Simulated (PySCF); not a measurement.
# PH3: NMR shifts in solvents

Aim: compute the NMR shifts of PH3 (`P`), and see what a dielectric continuum does where one was used.

Programs: PySCF 2.14.0, with density-fitted response routines of our own. Each step states its level of theory. These are calculated values for one molecule, in the gas phase or a continuum, unless marked as measured. Atoms count from 0, in the outputs and in this text.

## Step 1: The starting structure

4 atoms, charge 0, multiplicity 1; geometry from: GFN2-xTB.

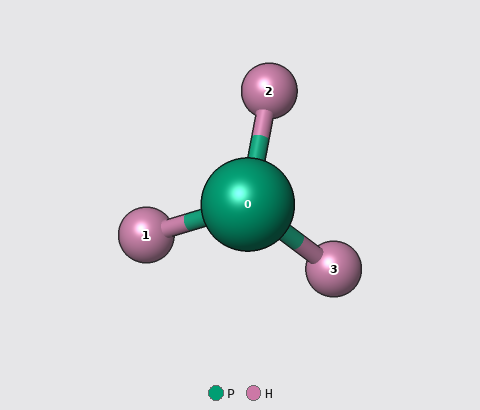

As it starts; phosphorus teal, hydrogen pink, atoms numbered; sticks join atoms by distance.

## Step 2: Relaxing the molecule at PBE0-D3(BJ)/def2-SVP

Job settings and geometry (Å):

```
{"job": {"xc": "PBE0", "basis": "def2-SVP", "d3": "d3bj", "grid": 1, "kind": "geom"}, "charge": 0, "multiplicity": 1}
P     -0.005310     0.004400     0.564950
H     -0.453020     1.062080    -0.213780
H      1.154130    -0.127620    -0.184520
H     -0.675330    -0.929310    -0.212370
```

Output:

```text
step   0  E = -342.89509013  max force = 0.027268
step   1  E = -342.89728149  max force = 0.001082
step   2  E = -342.89729811  max force = 0.000083
step   3  E = -342.89729830  max force = 0.000017
optimisation converged
```

It took 1.2 s on 1 thread, shared host.

Step by step:

| step | energy from step 0 (eV) | largest force component (eV/Å) |
| --- | --- | --- |
| 0 | 0.0000 | 1.4022 |
| 1 | -0.0596 | 0.0556 |
| 2 | -0.0601 | 0.0043 |
| 3 | -0.0601 | 0.0009 |

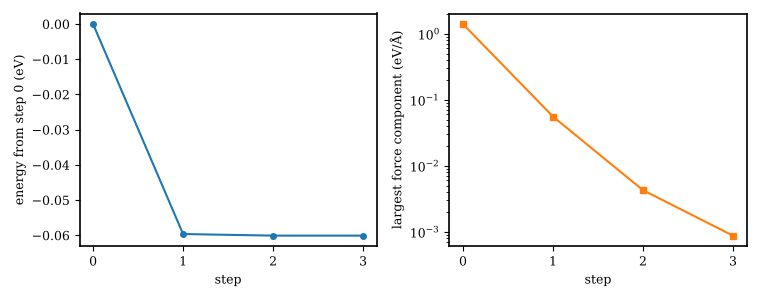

Energy and largest force along the relaxation.

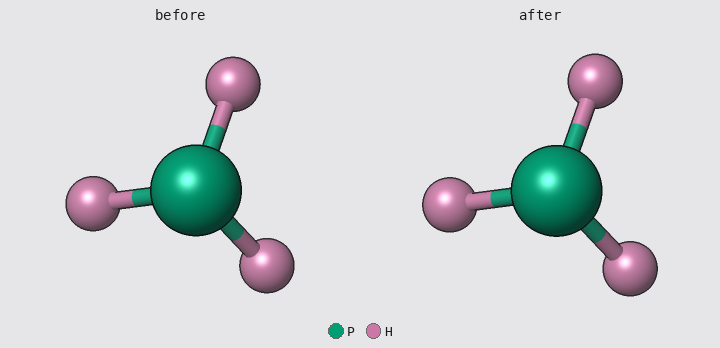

The geometry before (left) and after (right).

Distances of close pairs at the start and the end, largest changes first:

| bond | before (Å) | after (Å) | change (Å) |
| --- | --- | --- | --- |
| P0–H2 | 1.387 | 1.429 | +0.042 |
| P0–H3 | 1.387 | 1.429 | +0.041 |
| P0–H1 | 1.388 | 1.429 | +0.041 |

The end geometry stands in the next job.

| at the end point | value |
| --- | --- |
| point group (found at 0.08 Å tolerance) | C3v |
| rotational constants (GHz, main isotopes) | 131.5, 131.5, 116.8 |
| dipole moment (D) | 0.91 |

## Step 3: Shielding tensors: PBE0/pcSseg-1 in chloroform

Job settings and geometry (Å):

```
{"job": {"kind": "nmr", "xc": "PBE0", "basis": "pcSseg-1", "solvent": "chloroform", "pop": false}, "charge": 0, "multiplicity": 1}
P     -0.004502     0.003946     0.574250
H     -0.470318     1.098407    -0.217496
H      1.197197    -0.131833    -0.186705
H     -0.701907    -0.960970    -0.215769
```

Level: GIAO PBE0/pcSseg-1 NMR shielding, non-relativistic, IEF-PCM chloroform.

Output:

```text
coarse grid: 3488 points
cycle   1  E = -342.9819761494  dE = -1.928e-01  |g| = 7.681e-02  |ddm| = 1.490e+00
cycle   2  E = -342.9832408018  dE = -1.265e-03  |g| = 4.364e-02  |ddm| = 2.036e-01
cycle   3  E = -342.9838782815  dE = -6.375e-04  |g| = 1.296e-02  |ddm| = 8.612e-02
cycle   4  E = -342.9839030503  dE = -2.477e-05  |g| = 9.907e-04  |ddm| = 1.501e-02
cycle   5  E = -342.9839032692  dE = -2.189e-07  |g| = 7.675e-05  |ddm| = 1.692e-03
final grid: 28048 points
cycle   6  E = -342.9903264024  dE = -4.373e-06  |g| = 1.514e-03  |ddm| = 1.019e-02
cycle   7  E = -342.9903266912  dE = -2.888e-07  |g| = 1.285e-03  |ddm| = 4.101e-03
cycle   8  E = -342.9903270813  dE = -3.901e-07  |g| = 4.870e-05  |ddm| = 1.741e-03
cycle   9  E = -342.9903270821  dE = -8.092e-10  |g| = 5.204e-06  |ddm| = 9.215e-05
converged SCF energy = -342.9903270821

GIAO shielding tensors (ppm)
atom      isotropic    diamagn.    paramagn.     s11        s22        s33       span
  0 P      585.876     965.768    -379.892    541.651    607.977    608.000     66.349
  1 H       29.068      29.011       0.057     24.849     25.728     36.629     11.780
  2 H       29.070      29.011       0.059     24.850     25.729     36.631     11.781
  3 H       29.070      29.015       0.055     24.850     25.729     36.630     11.780
```

It took 0.6 s on 1 thread, shared host.

Shifts follow as δ = σ(reference) − σ, with reference shieldings (ppm) from runs at the same level and on the same kind of geometry: 1H TMS 31.25, 31P PH3 585.9. The references are single molecules in the same continuum, so shifts against H2O, NH3, PH3, H3PO4 or CFCl3 are not on the usual liquid scales and can be off by tens of ppm. This molecule is itself the reference for 31P, where its shift is zero by definition. Atoms listed in one row are averaged.

| atoms | environment | σ (ppm) | δ (ppm) |
| --- | --- | --- | --- |
| H1, H2, H3 | hydrogen on a phosphorus | 29.07 | 2.18 |
| P0 | phosphorus bonded to 3 H | 585.9 | 0.0 |

## Step 4: Shielding tensors: PBE0/pcSseg-1 in dimethylsulfoxide

Job settings and geometry (Å):

```
{"job": {"kind": "nmr", "xc": "PBE0", "basis": "pcSseg-1", "solvent": "dimethylsulfoxide", "pop": false}, "charge": 0, "multiplicity": 1}
P     -0.004502     0.003946     0.574250
H     -0.470318     1.098407    -0.217496
H      1.197197    -0.131833    -0.186705
H     -0.701907    -0.960970    -0.215769
```

Level: GIAO PBE0/pcSseg-1 NMR shielding, non-relativistic, IEF-PCM dimethylsulfoxide.

Output:

```text
coarse grid: 3488 points
cycle   1  E = -342.9827276622  dE = -1.935e-01  |g| = 7.518e-02  |ddm| = 1.490e+00
cycle   2  E = -342.9839719741  dE = -1.244e-03  |g| = 4.042e-02  |ddm| = 1.960e-01
cycle   3  E = -342.9845103136  dE = -5.383e-04  |g| = 1.286e-02  |ddm| = 8.194e-02
cycle   4  E = -342.9845359207  dE = -2.561e-05  |g| = 9.506e-04  |ddm| = 1.522e-02
cycle   5  E = -342.9845361416  dE = -2.210e-07  |g| = 6.368e-05  |ddm| = 1.852e-03
final grid: 28048 points
cycle   6  E = -342.9909579492  dE = -4.370e-06  |g| = 1.508e-03  |ddm| = 1.012e-02
cycle   7  E = -342.9909582516  dE = -3.024e-07  |g| = 1.265e-03  |ddm| = 4.036e-03
cycle   8  E = -342.9909586231  dE = -3.715e-07  |g| = 5.096e-05  |ddm| = 1.703e-03
cycle   9  E = -342.9909586240  dE = -9.119e-10  |g| = 5.280e-06  |ddm| = 1.019e-04
converged SCF energy = -342.9909586240

GIAO shielding tensors (ppm)
atom      isotropic    diamagn.    paramagn.     s11        s22        s33       span
  0 P      587.046     965.931    -378.885    541.765    609.674    609.698     67.933
  1 H       29.000      28.997       0.002     24.759     25.617     36.623     11.864
  2 H       29.001      28.997       0.004     24.761     25.618     36.625     11.864
  3 H       29.001      29.001      -0.000     24.761     25.618     36.624     11.864
```

Wall time 0.5 s (1 thread, shared host).

Key values: δ P0 0.0, H1 2.24 ppm (means over like atoms).

## Step 5: Nuclear shieldings: PBE0/pcSseg-1 in water

Job settings and geometry (Å):

```
{"job": {"kind": "nmr", "xc": "PBE0", "basis": "pcSseg-1", "solvent": "water", "pop": false}, "charge": 0, "multiplicity": 1}
P     -0.004502     0.003946     0.574250
H     -0.470318     1.098407    -0.217496
H      1.197197    -0.131833    -0.186705
H     -0.701907    -0.960970    -0.215769
```

Method: GIAO PBE0/pcSseg-1 NMR shielding, non-relativistic, IEF-PCM water.

Output:

```text
coarse grid: 3488 points
cycle   1  E = -342.9827649230  dE = -1.935e-01  |g| = 7.512e-02  |ddm| = 1.490e+00
cycle   2  E = -342.9840088634  dE = -1.244e-03  |g| = 4.027e-02  |ddm| = 1.957e-01
cycle   3  E = -342.9845430044  dE = -5.341e-04  |g| = 1.286e-02  |ddm| = 8.175e-02
cycle   4  E = -342.9845686624  dE = -2.566e-05  |g| = 9.495e-04  |ddm| = 1.523e-02
cycle   5  E = -342.9845688849  dE = -2.225e-07  |g| = 6.338e-05  |ddm| = 1.869e-03
final grid: 28048 points
cycle   6  E = -342.9909906236  dE = -4.369e-06  |g| = 1.508e-03  |ddm| = 1.011e-02
cycle   7  E = -342.9909909265  dE = -3.029e-07  |g| = 1.264e-03  |ddm| = 4.032e-03
cycle   8  E = -342.9909912970  dE = -3.706e-07  |g| = 5.107e-05  |ddm| = 1.701e-03
cycle   9  E = -342.9909912980  dE = -9.153e-10  |g| = 5.296e-06  |ddm| = 1.024e-04
converged SCF energy = -342.9909912980

GIAO shielding tensors (ppm)
atom      isotropic    diamagn.    paramagn.     s11        s22        s33       span
  0 P      587.107     965.940    -378.833    541.771    609.763    609.787     68.016
  1 H       28.996      28.996      -0.001     24.754     25.611     36.623     11.868
  2 H       28.998      28.996       0.001     24.756     25.613     36.625     11.869
  3 H       28.997      29.000      -0.003     24.756     25.612     36.624     11.868
```

It took 0.6 s on 1 thread, shared host.

This run: δ P0 0.0, H1 2.24 ppm (means over like atoms).

## Step 6: NMR shieldings: PBE0/pcSseg-1 in acetonitrile

Job settings and geometry (Å):

```
{"job": {"kind": "nmr", "xc": "PBE0", "basis": "pcSseg-1", "solvent": "acetonitrile", "pop": false}, "charge": 0, "multiplicity": 1}
P     -0.004502     0.003946     0.574250
H     -0.470318     1.098407    -0.217496
H      1.197197    -0.131833    -0.186705
H     -0.701907    -0.960970    -0.215769
```

With the program's defaults for keys left out, this is: GIAO PBE0/pcSseg-1 NMR shielding, non-relativistic, IEF-PCM acetonitrile.

Output:

```text
coarse grid: 3488 points
cycle   1  E = -342.9826989854  dE = -1.934e-01  |g| = 7.524e-02  |ddm| = 1.490e+00
cycle   2  E = -342.9839436321  dE = -1.245e-03  |g| = 4.053e-02  |ddm| = 1.962e-01
cycle   3  E = -342.9844852453  dE = -5.416e-04  |g| = 1.286e-02  |ddm| = 8.208e-02
cycle   4  E = -342.9845108140  dE = -2.557e-05  |g| = 9.516e-04  |ddm| = 1.521e-02
cycle   5  E = -342.9845110339  dE = -2.199e-07  |g| = 6.395e-05  |ddm| = 1.839e-03
final grid: 28048 points
cycle   6  E = -342.9909328943  dE = -4.370e-06  |g| = 1.508e-03  |ddm| = 1.012e-02
cycle   7  E = -342.9909331962  dE = -3.020e-07  |g| = 1.266e-03  |ddm| = 4.039e-03
cycle   8  E = -342.9909335685  dE = -3.722e-07  |g| = 5.089e-05  |ddm| = 1.704e-03
cycle   9  E = -342.9909335694  dE = -9.086e-10  |g| = 5.269e-06  |ddm| = 1.015e-04
converged SCF energy = -342.9909335694

GIAO shielding tensors (ppm)
atom      isotropic    diamagn.    paramagn.     s11        s22        s33       span
  0 P      586.999     965.925    -378.926    541.760    609.607    609.630     67.871
  1 H       29.002      28.998       0.005     24.763     25.621     36.623     11.860
  2 H       29.004      28.998       0.006     24.765     25.623     36.625     11.861
  3 H       29.004      29.002       0.002     24.764     25.622     36.624     11.860
```

Run time: 0.6 s. Hardware: 1 thread, shared host.

In short: δ P0 0.0, H1 2.24 ppm (means over like atoms).

## Step 7: Nuclear shieldings: PBE0/pcSseg-1 in benzene

Job settings and geometry (Å):

```
{"job": {"kind": "nmr", "xc": "PBE0", "basis": "pcSseg-1", "solvent": "benzene", "pop": false}, "charge": 0, "multiplicity": 1}
P     -0.004502     0.003946     0.574250
H     -0.470318     1.098407    -0.217496
H      1.197197    -0.131833    -0.186705
H     -0.701907    -0.960970    -0.215769
```

Method: GIAO PBE0/pcSseg-1 NMR shielding, non-relativistic, IEF-PCM benzene.

Output:

```text
coarse grid: 3488 points
cycle   1  E = -342.9812344301  dE = -1.921e-01  |g| = 7.889e-02  |ddm| = 1.489e+00
cycle   2  E = -342.9825328965  dE = -1.298e-03  |g| = 4.746e-02  |ddm| = 2.144e-01
cycle   3  E = -342.9833006013  dE = -7.677e-04  |g| = 1.309e-02  |ddm| = 9.101e-02
cycle   4  E = -342.9833247024  dE = -2.410e-05  |g| = 1.042e-03  |ddm| = 1.487e-02
cycle   5  E = -342.9833249393  dE = -2.369e-07  |g| = 9.304e-05  |ddm| = 1.681e-03
final grid: 28048 points
cycle   6  E = -342.9897492713  dE = -4.359e-06  |g| = 1.515e-03  |ddm| = 1.022e-02
cycle   7  E = -342.9897495414  dE = -2.701e-07  |g| = 1.302e-03  |ddm| = 4.150e-03
cycle   8  E = -342.9897499501  dE = -4.087e-07  |g| = 4.640e-05  |ddm| = 1.777e-03
cycle   9  E = -342.9897499508  dE = -7.199e-10  |g| = 5.727e-06  |ddm| = 8.442e-05
converged SCF energy = -342.9897499508

GIAO shielding tensors (ppm)
atom      isotropic    diamagn.    paramagn.     s11        s22        s33       span
  0 P      584.830     965.624    -380.794    541.565    606.451    606.473     64.909
  1 H       29.129      29.023       0.106     24.928     25.825     36.634     11.706
  2 H       29.130      29.022       0.108     24.929     25.826     36.635     11.707
  3 H       29.130      29.026       0.104     24.929     25.826     36.635     11.706
```

Run time: 0.6 s. Hardware: 1 thread, shared host.

Key values: δ P0 0.0, H1 2.13 ppm (means over like atoms).

## Step 8: Shielding tensors: PBE0/pcSseg-1 in methanol

Job settings and geometry (Å):

```
{"job": {"kind": "nmr", "xc": "PBE0", "basis": "pcSseg-1", "solvent": "methanol", "pop": false}, "charge": 0, "multiplicity": 1}
P     -0.004502     0.003946     0.574250
H     -0.470318     1.098407    -0.217496
H      1.197197    -0.131833    -0.186705
H     -0.701907    -0.960970    -0.215769
```

Level: GIAO PBE0/pcSseg-1 NMR shielding, non-relativistic, IEF-PCM methanol.

Output:

```text
coarse grid: 3488 points
cycle   1  E = -342.9826876712  dE = -1.934e-01  |g| = 7.526e-02  |ddm| = 1.490e+00
cycle   2  E = -342.9839324616  dE = -1.245e-03  |g| = 4.058e-02  |ddm| = 1.963e-01
cycle   3  E = -342.9844753766  dE = -5.429e-04  |g| = 1.286e-02  |ddm| = 8.214e-02
cycle   4  E = -342.9845009304  dE = -2.555e-05  |g| = 9.520e-04  |ddm| = 1.520e-02
cycle   5  E = -342.9845011499  dE = -2.195e-07  |g| = 6.407e-05  |ddm| = 1.834e-03
final grid: 28048 points
cycle   6  E = -342.9909230310  dE = -4.370e-06  |g| = 1.509e-03  |ddm| = 1.012e-02
cycle   7  E = -342.9909233329  dE = -3.018e-07  |g| = 1.266e-03  |ddm| = 4.040e-03
cycle   8  E = -342.9909237054  dE = -3.725e-07  |g| = 5.085e-05  |ddm| = 1.705e-03
cycle   9  E = -342.9909237063  dE = -9.048e-10  |g| = 5.264e-06  |ddm| = 1.014e-04
converged SCF energy = -342.9909237063

GIAO shielding tensors (ppm)
atom      isotropic    diamagn.    paramagn.     s11        s22        s33       span
  0 P      586.980     965.922    -378.942    541.758    609.580    609.604     67.846
  1 H       29.003      28.998       0.005     24.764     25.623     36.623     11.859
  2 H       29.005      28.998       0.007     24.766     25.625     36.625     11.859
  3 H       29.005      29.002       0.003     24.766     25.624     36.625     11.859
```

Run time: 0.6 s. Hardware: 1 thread, shared host.

This run: δ P0 0.0, H1 2.24 ppm (means over like atoms).

(Part 1 of 2 ends here.)
